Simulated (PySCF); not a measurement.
Mg4Te4

```xyz
8

Mg   -0.4587    1.7596   -0.6239
Te   -2.6558    0.0605   -0.6144
Mg   -1.0110   -0.4407    1.5702
Te    0.5638    1.8156    1.9568
Mg    1.9051   -0.0630    0.4095
Te    1.4716    0.6017   -2.2483
Mg   -0.3663   -1.3007   -1.3975
Te    0.6895   -2.5189    0.8640
```

Geometry: PBE0-D3(BJ)/def2-SVP; core potentials replace the inner electrons of Te.

These are results of wB97X-D/def2-SVPD, SCF density, gas phase, scalar-relativistic core potentials on the heavy atoms (PySCF 2.14.0), not measurements.

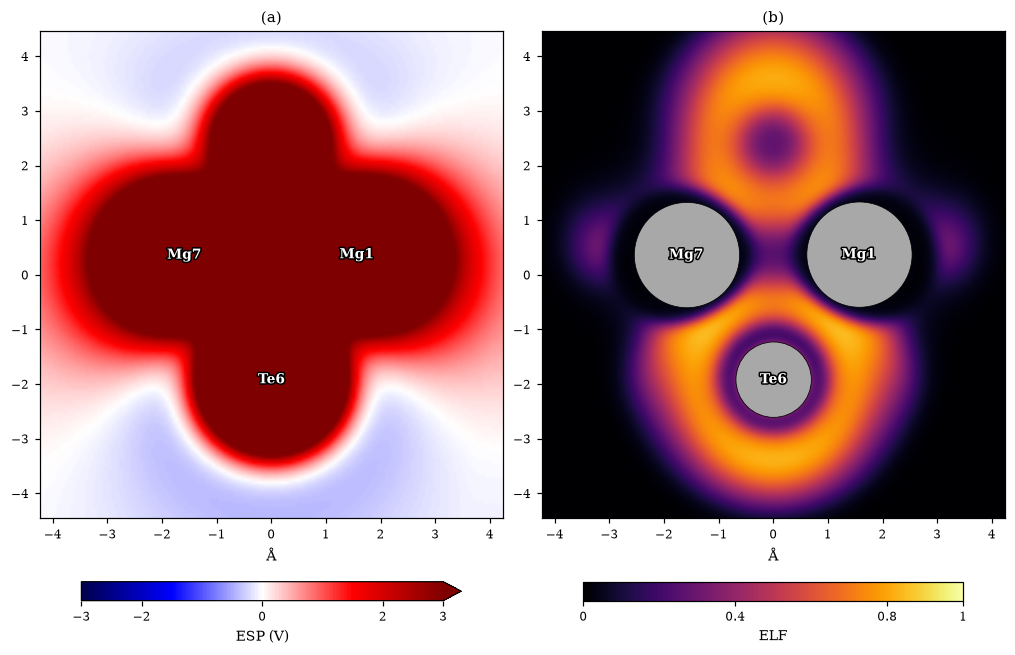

Figure 1. (a) electrostatic potential; (b) electron localisation function on the plane of atoms Mg1, Te6 and Mg7. Grey discs cover the atomic cores in the ELF map.

Interpret the plot.

Answer. Atoms in the plane: Mg and Te. Mg–Te (2.78 Å): the ELF peaks at about 0.80 in the valence shell of Te, 1.4 Å from its nucleus, and is about 0.80 at the midpoint. In this plane, outside the dense part of the molecule, the potential is most negative (−0.4 V) near Te6.

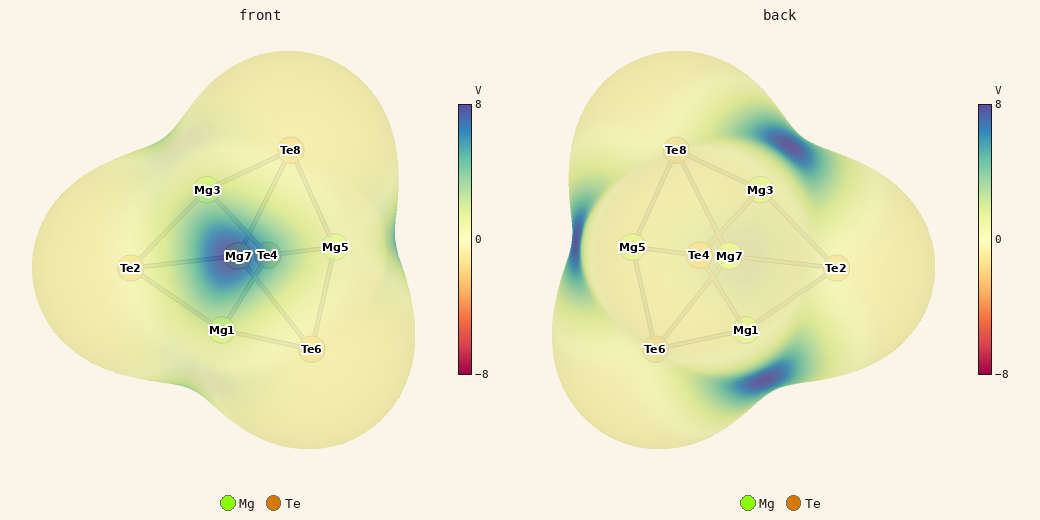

Figure 2. The molecular electrostatic potential painted on the density surface at 0.002 e/bohr³, seen from the front and from behind; the colour scale runs from red (negative) to blue (positive).

Describe the electrostatic potential map.

Answer. The most negative region (about −0.4 V, or −9 kcal/mol for a unit charge) lies over Te2, Te4, Te6 and Te8, the most positive (about +7.7 V, or +178 kcal/mol for a unit charge) over Mg1, Mg3, Mg5 and Mg7.

Run time: a run of the TDDFT wB97X-D/def2-SVPD calculation behind this (8 atoms in its input) took 4.4 min of wall time on one thread of Intel Xeon Platinum 8375C, with a peak memory of 1.5 GiB. The host was shared, so the time is rough.
